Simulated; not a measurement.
# TmSb: single-point calculation

The run: single-point calculation of TmSb (F-43m, 2 atoms in the cell). Method and program: DFT r2SCAN, scalar-relativistic, plane waves, PAW.

The structure was built on a prototype by a generator; it need not be a known phase. The run did not end well. Figures and captions count atoms from 1; the log counts them from 0 in places.

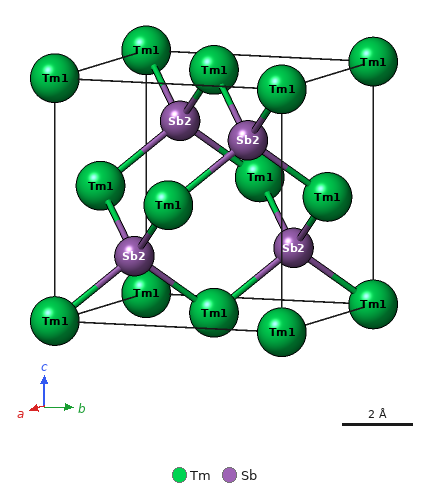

Figure 1. The input geometry (ball-and-stick view of the cell 4 times as large as that of the calculation, set on its symmetry axes, seen slightly off an axis; atoms are numbered from 1 in the order of the input). An atom can appear more than once, as a periodic image.

### Input file
```yaml
crystal:
  lattice:
    - [0.0, 3.5140089605, 3.5140089605]
    - [3.5140089605, 0.0, 3.5140089605]
    - [3.5140089605, 3.5140089605, 0.0]
  atoms:
    - { symbol: Tm, position: [0.0, 0.0, 0.0], spin: 2.0 }
    - { symbol: Sb, position: [0.25, 0.25, 0.25] }
basis:
  ecutwfc: 500
  ecutrho_ratio: 4
kpoints:
  mp_grid: { grid: [8, 8, 8] }
hamiltonian:
  xc: r2scan
scf:
  occupations: { method: gaussian, width: 0.05 }
output:
  forces: true
  stress: true
  eigenvalues: true
  populations: true
magnetization:
  spin_polarized: true
```

Machine: 2 threads of Arm Neoverse V2, 24 GiB of memory available, shared host.

Command:
```bash
dft run input.yaml --threads 2 --pin off --max-ram 2662MiB --backend cpu --events-out ev --progress --plain --runs-dir out
```

### What the program printed
```
Tm: projections on atomic orbitals take those of the free atom [Kr 4d10] 4f13 5s2 5p6 5d0 6s2, of charge +0.00 (hamiltonian.pseudopotentials.projection_atoms); the dataset's partial waves leave at most 2.0e-4 of an orbital's norm unspanned inside its sphere
Engine: dft, aarch64-unknown-linux-gnu
Pseudopotentials: kind: paw
Pseudopotential: Tm, paw, valence charge 23, recommended cutoff 500 eV (meta_gga), Tm.paw
Pseudopotential: Sb, paw, valence charge 15, recommended cutoff 500 eV (meta_gga), Sb.paw
Functional definition: r2SCAN
  parameter k0 = 0.174
  parameter k1 = 0.065
  parameter a1 = 4.9479
  exchange = r2scan_x(k0 = k0, k1 = k1, a1 = a1)
  correlation = r2scan_c
Crystal: 2 atoms, lattice volume = 86.784 Å³
Basis set: ecut = 500 eV, 2229 PW (Γ), exchange–correlation on 160×160×160 points (64 copies of the dense FFT grid, shifted against one another)
Bands: 24, of which v1, the nominal top of the filled ones, is band 19 counted from 1 (18 counted from 0)
Symmetry: 24 space group operations
Space group: F-43m (ITA 216), of the structure as read, at distance tolerance 4.4e-5 Å
Magnetic group: BNS 216.74 (UNI 1576), of the structure as read, at distance tolerance 4.4e-5 Å
k-points: 29 of 512 (time reversal used)
Non-local potential: Tm, projectors of the file, l = 0: 3, l = 1: 2, l = 2: 2, l = 3: 3
Non-local potential: Sb, projectors of the file, l = 0: 2, l = 1: 2, l = 2: 2, l = 3: 2
PAW form: soft (Blöchl's): semilocal exchange-correlation on the pseudo side does not see the compensation charge
PAW frozen core: Tm, regenerated for the run's functional (the file was generated under x = pbe(κ = 0.804, μ = 0.2195149727645171), c = pbe(β = 0.06672455060314922))
PAW frozen core: Sb, regenerated for the run's functional (the file was generated under x = pbe(κ = 0.804, μ = 0.2195149727645171), c = pbe(β = 0.06672455060314922))
PAW one-centre angular grid: Tm, 2702 points (default); XC on 160 Gauss nodes
PAW one-centre angular grid: Sb, 590 points (default); XC on 160 Gauss nodes
Initial density: superposition of atomic densities (chi_scale 0.1, normalization cell, long waves kept (reshape's long-wave potential 0.00 eV rms))
Starting moments: Σ|m| = 2 μB on 1 of 2 sites
Initial wavefunctions: pseudopotential atomic-orbital guess
Functional: x = r2scan, c = r2scan; τ floored in thin density (d = 2e-4 eV/Å³)
SCF iter   1: F=—  HF=-19422.496488 eV  |F-HF|=—  |Δ(HF+E_count)|=         —  Δρ=3.21e-2 (↑2.12e-2 ↓3.21e-2)  dr2=2.68e0  dr2_τ=1.11e-2  dr2_m=6.23e-2  M=1.999 μB ∫|m|=1.999 μB  β_m=1.00  ethr=3.10e-3  ⟨swp⟩=5.4  Hψ=7192  notcnv=0
Mixer restart at iter 1: flushing history
preconditioner: auto → Kerker (q_TF=auto, 2.377 Å⁻¹)  [metal: Δε(μ)=0.014 eV  Ē_g=4.572 eV  σ=0.050 eV  W_gap=0.15  n_scr=14 (ndim 8)  ℏωp=17.8 eV  f_vac=0.089  D(μ)=16.29/eV (n_scr^D=282)]
spin=Collinear: Kerker preconditioning applied to the charge; magnetization (m = ρ↑ − ρ↓) channel mixes plain (no charge-response kernel on spin).
SCF iter   2: F=—  HF=-19422.467975 eV  |F-HF|=—  |Δ(HF+E_count)|=   2.85e-2  Δρ=1.41e-2 (↑1.41e-2 ↓1.15e-2)  dr2=7.49e-1  dr2_τ=6.35e-3  dr2_m=8.87e-3  M=2.000 μB ∫|m|=2.003 μB  β_m=1.00  ethr=3.10e-3  ⟨swp⟩=4.3  Hψ=3958  notcnv=0  κ⁻¹=1.0e0(r=1)
SCF iter   3: F=—  HF=-19422.646782 eV  |F-HF|=—  |Δ(HF+E_count)|=   1.79e-1  Δρ=8.02e-3 (↑7.54e-3 ↓8.02e-3)  dr2=3.05e-1  dr2_τ=2.22e-3  dr2_m=8.65e-4  M=2.000 μB ∫|m|=2.014 μB  β_m=1.00  ethr=1.97e-3  ⟨swp⟩=4.1  Hψ=3351  notcnv=0  defer=2  κ⁻¹=9.3e-2(r=2)
SCF iter   4: F=—  HF=-19422.740100 eV  |F-HF|=—  |Δ(HF+E_count)|=   9.33e-2  Δρ=4.84e-3 (↑3.85e-3 ↓4.84e-3)  dr2=7.59e-2  dr2_τ=2.20e-4  dr2_m=1.11e-3  M=2.000 μB ∫|m|=2.018 μB  β_m=1.00  ethr=8.02e-4  ⟨swp⟩=4.2  Hψ=2801  notcnv=0  defer=2  κ⁻¹=8.0e-3(r=3)
SCF iter   5: F=—  HF=-19425.628969 eV  |F-HF|=—  |Δ(HF+E_count)|=         —  Δρ=1.30e-2 (↑3.46e-3 ↓1.30e-2)  dr2=8.15e-2  dr2_τ=1.09e-3  dr2_m=3.00e-2  M=2.000 μB ∫|m|=2.010 μB  β_m=1.00  ethr=2.00e-4  ⟨swp⟩=3.4  Hψ=3452  notcnv=0  defer=2
Mixer restart at iter 5: flushing history
SCF iter   6: F=—  HF=-19423.004248 eV  |F-HF|=—  |Δ(HF+E_count)|=    2.62e0  Δρ=4.28e-3 (↑1.32e-3 ↓4.28e-3)  dr2=3.12e-2  dr2_τ=8.14e-5  dr2_m=2.83e-3  M=2.000 μB ∫|m|=2.008 μB  β_m=1.00  ethr=1.32e-4  ⟨swp⟩=5.5  Hψ=3887  notcnv=0  defer=30
SCF iter   7: F=—  HF=-19423.011359 eV  |F-HF|=—  |Δ(HF+E_count)|=   7.11e-3  Δρ=3.12e-3 (↑1.80e-3 ↓3.12e-3)  dr2=2.79e-2  dr2_τ=2.42e-5  dr2_m=4.41e-4  M=2.000 μB ∫|m|=2.008 μB  β_m=1.00  ethr=8.20e-5  ⟨swp⟩=2.3  Hψ=2258  notcnv=0  defer=2  κ⁻¹=1.0e0(r=1)
SCF iter   8: F=—  HF=-19423.024865 eV  |F-HF|=—  |Δ(HF+E_count)|=   1.35e-2  Δρ=1.84e-3 (↑1.48e-3 ↓1.84e-3)  dr2=1.47e-2  dr2_τ=1.79e-5  dr2_m=5.45e-5  M=2.000 μB ∫|m|=2.007 μB  β_m=1.00  ethr=7.35e-5  ⟨swp⟩=3.1  Hψ=2435  notcnv=0  defer=29  κ⁻¹=2.6e-1(r=2)
SCF iter   9: F=—  HF=-19423.035449 eV  |F-HF|=—  |Δ(HF+E_count)|=   1.06e-2  Δρ=6.59e-4 (↑5.79e-4 ↓6.59e-4)  dr2=1.52e-3  dr2_τ=3.32e-5  dr2_m=1.61e-5  M=2.000 μB ∫|m|=2.006 μB  β_m=1.00  ethr=3.86e-5  ⟨swp⟩=4.1  Hψ=4126  notcnv=0  defer=29  κ⁻¹=9.6e-3(r=3)
SCF iter  10: F=—  HF=-19423.035680 eV  |F-HF|=—  |Δ(HF+E_count)|=   2.31e-4  Δρ=5.04e-4 (↑4.57e-4 ↓5.04e-4)  dr2=6.09e-4  dr2_τ=5.71e-6  dr2_m=5.90e-6  M=2.000 μB ∫|m|=2.005 μB  β_m=1.00  ethr=3.99e-6  ⟨swp⟩=2.1  Hψ=2680  notcnv=0  defer=29  κ⁻¹=5.9e-3(r=4)
SCF iter  11: F=—  HF=-19423.036575 eV  |F-HF|=—  |Δ(HF+E_count)|=   8.96e-4  Δρ=2.02e-4 (↑2.02e-4 ↓1.83e-4)  dr2=1.46e-4  dr2_τ=9.66e-7  dr2_m=2.27e-6  M=2.000 μB ∫|m|=2.005 μB  β_m=1.00  ethr=1.60e-6  ⟨swp⟩=2.6  Hψ=2638  notcnv=0  defer=29  κ⁻¹=2.2e-3(r=5)
SCF iter  12: F=—  HF=-19423.036649 eV  |F-HF|=—  |Δ(HF+E_count)|=   7.37e-5  Δρ=1.55e-4 (↑1.19e-4 ↓1.55e-4)  dr2=6.68e-5  dr2_τ=2.16e-7  dr2_m=7.06e-7  M=2.000 μB ∫|m|=2.005 μB  β_m=1.00  ethr=3.85e-7  ⟨swp⟩=2.0  Hψ=2501  notcnv=0  defer=29  κ⁻¹=4.5e-4(r=6)
SCF iter  13: F=—  HF=-19423.036682 eV  |F-HF|=—  |Δ(HF+E_count)|=   3.31e-5  Δρ=7.77e-5 (↑5.71e-5 ↓7.77e-5)  dr2=2.33e-5  dr2_τ=1.59e-7  dr2_m=4.59e-7  M=2.000 μB ∫|m|=2.005 μB  β_m=1.00  ethr=1.76e-7  ⟨swp⟩=2.3  Hψ=2503  notcnv=0  defer=29  κ⁻¹=1.0e-4(r=7)
SCF iter  14: F=—  HF=-19423.036696 eV  |F-HF|=—  |Δ(HF+E_count)|=   1.36e-5  Δρ=5.74e-5 (↑3.85e-5 ↓5.74e-5)  dr2=1.06e-5  dr2_τ=2.64e-8  dr2_m=2.80e-7  M=2.000 μB ∫|m|=2.005 μB  β_m=1.00  ethr=6.12e-8  ⟨swp⟩=2.1  Hψ=2451  notcnv=0  defer=29  κ⁻¹=6.0e-5(r=8)
SCF iter  15: F=—  HF=-19423.036699 eV  |F-HF|=—  |Δ(HF+E_count)|=   3.07e-6  Δρ=3.68e-5 (↑3.42e-5 ↓3.68e-5)  dr2=2.84e-6  dr2_τ=1.77e-8  dr2_m=7.55e-8  M=2.000 μB ∫|m|=2.005 μB  β_m=1.00  ethr=2.80e-8  ⟨swp⟩=2.8  Hψ=2907  notcnv=0  defer=29  κ⁻¹=5.3e-5(r=8)
SCF iter  16: F=—  HF=-19423.190483 eV  |F-HF|=—  |Δ(HF+E_count)|=         —  Δρ=9.97e-3 (↑1.75e-4 ↓9.97e-3)  dr2=1.84e-2  dr2_τ=3.15e-4  dr2_m=1.99e-2  M=2.000 μB ∫|m|=2.001 μB  β_m=1.00  ethr=7.48e-9  ⟨swp⟩=2.7  Hψ=2706  notcnv=0  defer=29
Mixer restart at iter 16: flushing history
SCF iter  17: F=—  HF=-19422.302129 eV  |F-HF|=—  |Δ(HF+E_count)|=         —  Δρ=2.98e-3 (↑6.94e-4 ↓2.98e-3)  dr2=6.06e-3  dr2_τ=4.53e-5  dr2_m=2.45e-3  M=2.000 μB ∫|m|=2.001 μB  β_m=1.00  ethr=1.32e-4  ⟨swp⟩=4.0  Hψ=3458  notcnv=0  defer=29
Mixer restart at iter 17: flushing history
SCF iter  18: F=—  HF=-19422.323030 eV  |F-HF|=—  |Δ(HF+E_count)|=         —  Δρ=3.93e-3 (↑3.55e-4 ↓3.93e-3)  dr2=1.06e-2  dr2_τ=6.62e-5  dr2_m=2.71e-3  M=2.000 μB ∫|m|=2.003 μB  ethr=1.32e-4  ⟨swp⟩=2.5  Hψ=2017  notcnv=0
Mixer restart at iter 18: flushing history
SCF iter  19: F=—  HF=-19423.036700 eV  |F-HF|=—  |Δ(HF+E_count)|=         —  Δρ=2.16e-5 (↑2.08e-5 ↓2.16e-5)  dr2=1.03e-6  dr2_τ=8.95e-9  dr2_m=4.30e-8  M=2.000 μB ∫|m|=2.005 μB  β_m=1.00  ethr=7.48e-9  ⟨swp⟩=8.7  Hψ=5297  notcnv=0
SCF iter  20: F=—  HF=-19423.036701 eV  |F-HF|=—  |Δ(HF+E_count)|=   6.91e-7  Δρ=1.64e-5 (↑1.55e-5 ↓1.64e-5)  dr2=6.76e-7  dr2_τ=4.40e-9  dr2_m=5.56e-9  M=2.000 μB ∫|m|=2.005 μB  β_m=1.00  ethr=2.72e-9  ⟨swp⟩=2.4  Hψ=2843  notcnv=0  κ⁻¹=1.0e0(r=1)
SCF iter  21: F=—  HF=-19423.036701 eV  |F-HF|=—  |Δ(HF+E_count)|=   4.68e-7  Δρ=1.09e-5 (↑9.54e-6 ↓1.09e-5)  dr2=3.96e-7  dr2_τ=1.80e-9  dr2_m=8.36e-9  M=2.000 μB ∫|m|=2.005 μB  β_m=1.00  ethr=1.78e-9  ⟨swp⟩=2.5  Hψ=2370  notcnv=0  κ⁻¹=6.2e-1(r=2)
SCF iter  22: F=—  HF=-19423.036702 eV  |F-HF|=—  |Δ(HF+E_count)|=   3.51e-7  Δρ=1.11e-5 (↑4.47e-6 ↓1.11e-5)  dr2=1.65e-7  dr2_τ=2.69e-10  dr2_m=1.70e-8  M=2.000 μB ∫|m|=2.005 μB  β_m=1.00  ethr=1.04e-9  ⟨swp⟩=2.7  Hψ=2600  notcnv=0  κ⁻¹=1.7e-2(r=3)
SCF iter  23: F=—  HF=-19423.036702 eV  |F-HF|=—  |Δ(HF+E_count)|=   2.71e-9  Δρ=4.68e-6 (↑4.68e-6 ↓3.66e-6)  dr2=4.72e-8  dr2_τ=3.66e-10  dr2_m=1.18e-9  M=2.000 μB ∫|m|=2.005 μB  β_m=1.00  ethr=4.34e-10  ⟨swp⟩=2.2  Hψ=2599  notcnv=0  κ⁻¹=1.0e-2(r=4)
SCF iter  24: F=—  HF=-19423.036702 eV  |F-HF|=—  |Δ(HF+E_count)|=   4.36e-8  Δρ=3.03e-6 (↑2.94e-6 ↓3.03e-6)  dr2=1.47e-8  dr2_τ=1.79e-10  dr2_m=2.49e-9  M=2.000 μB ∫|m|=2.005 μB  β_m=1.00  ethr=1.24e-10  ⟨swp⟩=2.6  Hψ=2523  notcnv=0  κ⁻¹=6.6e-3(r=5)
SCF iter  25: F=—  HF=-19423.036702 eV  |F-HF|=—  |Δ(HF+E_count)|=   3.33e-8  Δρ=1.44e-6 (↑1.44e-6 ↓1.07e-6)  dr2=5.02e-9  dr2_τ=5.49e-11  dr2_m=1.61e-10  M=2.000 μB ∫|m|=2.005 μB  β_m=1.00  ethr=3.87e-11  ⟨swp⟩=3.0  Hψ=2842  notcnv=0  κ⁻¹=2.1e-3(r=6)
SCF iter  26: F=—  HF=-19423.036702 eV  |F-HF|=—  |Δ(HF+E_count)|=  2.11e-10  Δρ=1.29e-6 (↑9.46e-7 ↓1.29e-6)  dr2=4.13e-9  dr2_τ=2.16e-11  dr2_m=4.63e-11  M=2.000 μB ∫|m|=2.005 μB  β_m=1.00  ethr=1.32e-11  ⟨swp⟩=2.5  Hψ=2696  notcnv=0  κ⁻¹=8.9e-4(r=7)
SCF iter  27: F=—  HF=-19423.036702 eV  |F-HF|=—  |Δ(HF+E_count)|=  9.53e-10  Δρ=1.97e-6 (↑3.64e-7 ↓1.97e-6)  dr2=3.55e-9  dr2_τ=3.42e-12  dr2_m=6.70e-10  M=2.000 μB ∫|m|=2.005 μB  β_m=1.00  ethr=1.09e-11  ⟨swp⟩=2.3  Hψ=2509  notcnv=0  κ⁻¹=1.8e-4(r=8)
SCF iter  28: F=—  HF=-19423.036702 eV  |F-HF|=—  |Δ(HF+E_count)|=  5.09e-10  Δρ=1.02e-6 (↑2.68e-7 ↓1.02e-6)  dr2=1.10e-9  dr2_τ=1.37e-12  dr2_m=2.39e-10  M=2.000 μB ∫|m|=2.005 μB  β_m=1.00  ethr=9.33e-12  ⟨swp⟩=2.0  Hψ=2196  notcnv=0  κ⁻¹=1.2e-4(r=8)
SCF iter  29: F=-19423.036702 eV  HF=-19423.036702 eV  |F-HF|=7.49e-10  |Δ(HF+E_count)|=  1.60e-10  Δρ=1.36e-6 (↑2.64e-7 ↓1.36e-6)  dr2=1.21e-9  dr2_τ=2.25e-12  dr2_m=2.73e-10  M=2.000 μB ∫|m|=2.005 μB  ethr=2.89e-12  ⟨swp⟩=4.2  Hψ=6341  notcnv=0
SCF 1 converged in 29 iterations: F = -19423.036702 eV  dr2 = 1.21e-9
  greatest PAW one-centre occupation: 0.998 electrons in one spin orbital (limit 2), on the Tm atom at site 0 (counted from 0), in its partial waves of l = 0
Symmetry: 6 space group operations
k-points: 65 of 512 (time reversal used)
Initial density: read from a saved state, or passed on in memory by an earlier SCF of this step, an earlier step, the calling program or the single point that the run made first
Starting moments: Σ|m| = 2 μB on 1 of 2 sites; this step starts from the density that it was given
Initial wavefunctions: those read from a saved state, or passed on in memory by an earlier step or the calling program
iter 1 solved again at ethr=3.16e-12 eV; its pass at ethr=2.63e-6 eV (dr2=1.20e-9 eV) is discarded
SCF iter   1: F=—  HF=-19423.036702 eV  |F-HF|=—  |Δ(HF+E_count)|=         —  Δρ=1.36e-6 (↑2.63e-7 ↓1.36e-6)  dr2=1.20e-9  dr2_τ=2.20e-12  dr2_m=2.73e-10  M=2.000 μB ∫|m|=2.005 μB  ethr=3.16e-12  ⟨swp⟩=1.4  Hψ=19308  notcnv=0
preconditioner: auto → none  [metal: Δε(μ)=0.009 eV  Ē_g=5.318 eV  σ=0.050 eV  W_gap=0.11  n_scr=14 (ndim 8)  ℏωp=17.8 eV  f_vac=0.185  D(μ)=9.66/eV (n_scr^D=136)]
SCF iter   2: F=—  HF=-19423.078490 eV  |F-HF|=—  |Δ(HF+E_count)|=   4.18e-2  Δρ=1.17e-2 (↑8.17e-4 ↓1.17e-2)  dr2=8.21e-2  dr2_τ=4.16e-5  dr2_m=3.01e-2  M=2.000 μB ∫|m|=2.011 μB  ethr=2.63e-6  ⟨swp⟩=2.4  Hψ=22309  notcnv=0
SCF iter   3: F=—  HF=-19423.093100 eV  |F-HF|=—  |Δ(HF+E_count)|=   1.46e-2  Δρ=2.97e-3 (↑6.73e-4 ↓2.97e-3)  dr2=4.12e-3  dr2_τ=1.55e-5  dr2_m=2.16e-3  M=2.000 μB ∫|m|=2.009 μB  ethr=2.63e-6  ⟨swp⟩=3.0  Hψ=15673  notcnv=0
SCF iter   4: F=—  HF=-19423.094549 eV  |F-HF|=—  |Δ(HF+E_count)|=   1.45e-3  Δρ=2.14e-3 (↑5.64e-5 ↓2.14e-3)  dr2=3.21e-3  dr2_τ=7.64e-7  dr2_m=8.85e-4  M=2.000 μB ∫|m|=2.009 μB  ethr=2.63e-6  ⟨swp⟩=2.6  Hψ=11407  notcnv=0
SCF iter   5: F=—  HF=-19423.094468 eV  |F-HF|=—  |Δ(HF+E_count)|=   8.08e-5  Δρ=1.57e-5 (↑1.57e-5 ↓1.21e-5)  dr2=1.08e-7  dr2_τ=1.19e-8  dr2_m=1.17e-7  M=2.000 μB ∫|m|=2.008 μB  ethr=2.63e-6  ⟨swp⟩=1.6  Hψ=7143  notcnv=0
SCF iter   6: F=-19423.094469 eV  HF=-19423.094469 eV  |F-HF|=3.66e-8  |Δ(HF+E_count)|=   6.03e-7  Δρ=2.59e-6 (↑2.57e-6 ↓2.59e-6)  dr2=3.23e-8  dr2_τ=6.94e-10  dr2_m=1.40e-9  M=2.000 μB ∫|m|=2.008 μB  ethr=2.63e-10  ⟨swp⟩=3.3  Hψ=14553  notcnv=0
SCF iter   7: F=-19423.094469 eV  HF=-19423.094469 eV  |F-HF|=3.68e-8  |Δ(HF+E_count)|=  4.00e-11  Δρ=2.59e-6 (↑2.58e-6 ↓2.59e-6)  dr2=3.25e-8  dr2_τ=6.94e-10  dr2_m=1.41e-9  M=2.000 μB ∫|m|=2.008 μB  ethr=8.50e-11  ⟨swp⟩=2.7  Hψ=16279  notcnv=0
SCF 2 converged in 7 iterations: F = -19423.094469 eV  dr2 = 3.25e-8
  greatest PAW one-centre occupation: 0.997 electrons in one spin orbital (limit 2), on the Tm atom at site 0 (counted from 0), in its partial waves of l = 0
iter 1 solved again at ethr=8.54e-11 eV; its pass at ethr=3.10e-3 eV (dr2=3.25e-8 eV) is discarded
SCF iter   1: F=-19423.094469 eV  HF=-19423.094469 eV  |F-HF|=3.67e-8  |Δ(HF+E_count)|=         —  Δρ=2.59e-6 (↑2.58e-6 ↓2.59e-6)  dr2=3.25e-8  dr2_τ=6.94e-10  dr2_m=1.41e-9  M=2.000 μB ∫|m|=2.008 μB  β_m=1.20  ethr=8.54e-11  ⟨swp⟩=2.8  Hψ=16530  notcnv=0
preconditioner: auto → none  [metal: Δε(μ)=0.003 eV  Ē_g=5.511 eV  σ=0.050 eV  W_gap=0.03  n_scr=14 (ndim 8)  ℏωp=17.8 eV  f_vac=0.183  D(μ)=8.56/eV (n_scr^D=112)]
SCF iter   2: F=-19423.094469 eV  HF=-19423.094469 eV  |F-HF|=1.05e-8  |Δ(HF+E_count)|=   1.22e-8  Δρ=4.75e-6 (↑1.17e-6 ↓4.75e-6)  dr2=7.90e-9  dr2_τ=5.67e-11  dr2_m=5.04e-9  M=2.000 μB ∫|m|=2.008 μB  ethr=8.54e-11  ⟨swp⟩=7.5  Hψ=16155  notcnv=0
SCF 3 converged in 2 iterations: F = -19423.094469 eV  dr2 = 7.90e-9
Symmetry: 2 space group operations
k-points: 150 of 512 (time reversal used)
iter 1 solved again at ethr=2.08e-11 eV; its pass at ethr=2.63e-6 eV (dr2=7.90e-9 eV) is discarded
SCF iter   1: F=-19423.094469 eV  HF=-19423.094469 eV  |F-HF|=1.05e-8  |Δ(HF+E_count)|=         —  Δρ=4.75e-6 (↑1.17e-6 ↓4.75e-6)  dr2=7.90e-9  dr2_τ=5.68e-11  dr2_m=5.04e-9  M=2.000 μB ∫|m|=2.008 μB  ethr=2.08e-11  ⟨swp⟩=1.0  Hψ=44481  notcnv=0
SCF iter   2: F=-19423.175383 eV  HF=-19423.191119 eV  |F-HF|=1.57e-2  |Δ(HF+E_count)|=   9.66e-2  Δρ=2.13e-3 (↑2.13e-3 ↓1.57e-3)  dr2=7.29e-3  dr2_τ=1.31e-4  dr2_m=2.00e-4  M=2.000 μB ∫|m|=2.018 μB  ethr=2.63e-6  ⟨swp⟩=2.9  Hψ=60837  notcnv=0
SCF iter   3: F=-19423.149133 eV  HF=-19423.197748 eV  |F-HF|=4.86e-2  |Δ(HF+E_count)|=   6.63e-3  Δρ=8.17e-3 (↑5.35e-4 ↓8.17e-3)  dr2=4.98e-2  dr2_τ=1.58e-5  dr2_m=1.20e-2  M=2.000 μB ∫|m|=2.018 μB  ethr=2.63e-6  ⟨swp⟩=3.0  Hψ=34589  notcnv=0
SCF iter   4: F=-19423.207423 eV  HF=-19423.207618 eV  |F-HF|=1.95e-4  |Δ(HF+E_count)|=   9.87e-3  Δρ=6.86e-4 (↑2.48e-4 ↓6.86e-4)  dr2=2.52e-4  dr2_τ=2.86e-6  dr2_m=1.27e-4  M=2.000 μB ∫|m|=2.017 μB  ethr=2.63e-6  ⟨swp⟩=2.9  Hψ=34424  notcnv=0
SCF iter   5: F=-19423.209433 eV  HF=-19423.209424 eV  |F-HF|=8.89e-6  |Δ(HF+E_count)|=   1.81e-3  Δρ=1.74e-4 (↑1.28e-4 ↓1.74e-4)  dr2=1.59e-5  dr2_τ=5.76e-7  dr2_m=1.02e-5  M=2.000 μB ∫|m|=2.017 μB  ethr=1.83e-6  ⟨swp⟩=1.9  Hψ=31332  notcnv=0
```

### Outcome

```csv
quantity,value
outcome,stopped at the time limit
space group (tolerance 0.01 Å),F-43m (216)
wall time,11 min (CPU time 22 min)
peak memory,2 GiB
```

### Diagnosis

The run was cut off by its time limit, so the output is incomplete.
